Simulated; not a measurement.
## Electronic structure of C₂HF₂MgO (charge +1) in real space

```xyz
7

C     0.5118   -3.6653   -0.4013
C     0.1838   -2.6755    0.4981
F    -0.6837   -3.1456    1.5420
F    -3.3670   -0.8870    0.2600
Mg   -1.8534   -1.6952    0.5420
O     0.7261   -4.4050   -1.2274
H     1.0070   -2.0769    0.8803
```

Geometry: B3LYP-D3(BJ)/6-311G**.

Computed with an electronic-structure code, isolated molecule in a Gaussian basis; Kohn-Sham density functional theory, functional PBE0.

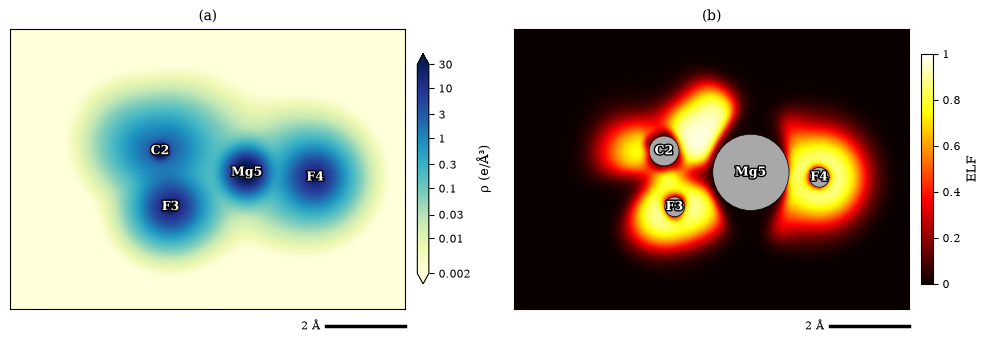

Figure 1. (a) electron density; (b) ELF on the plane of atoms F3, C2 and Mg5. Grey discs cover the atomic cores in the ELF map.

**What do the fields say about this system?**

The section cuts through C, F and Mg sites.
C–F (1.44 Å): ρ at the midpoint is about 1.8 e/Å³, with its minimum of 1.4 e/Å³ about 0.5 Å from C; the ELF peaks at about 0.80 between the atoms; a shared but strongly polarised pair.
Mg–F (1.74 Å): the density is about 0.66 e/Å³ at the midpoint; the ELF peaks at about 0.85 in the valence shell of F, 0.6 Å from its nucleus, and is about 0.20 at the midpoint (a closed-shell, largely ionic contact).
C–Mg (2.26 Å): the density is about 0.28 e/Å³ at the midpoint; the ELF peaks at about 0.85 in the valence shell of C, 0.7 Å from its nucleus, and is about 0.40 at the midpoint.

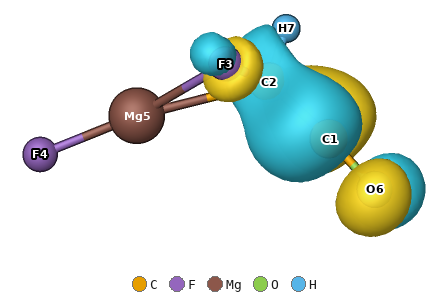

Figure 2. The LUMO at ±0.15 Å⁻³ᐟ² (yellow and cyan are the two phases), seen across its widest extent.

**Where does this orbital lie, and at what energy?**

It lies mainly on C1 (about 35 %), O6 (about 25 %), C2 (about 20 %), F3 (about 10 %) and Mg5 (about 5 %); π-antibonding (π*) across C1–O6. Its energy is −8.96 eV.

Time and hardware: the run behind this (7 atoms in its input) took 7.2 s on 2 threads of Intel Xeon at 2.7 GHz. Command: `dft run input.yaml --threads 2 --pin off --max-ram 4350MiB --events-out events.jsonl --progress --plain --runs-dir runs`. The host was shared with other jobs. The program was a development build.
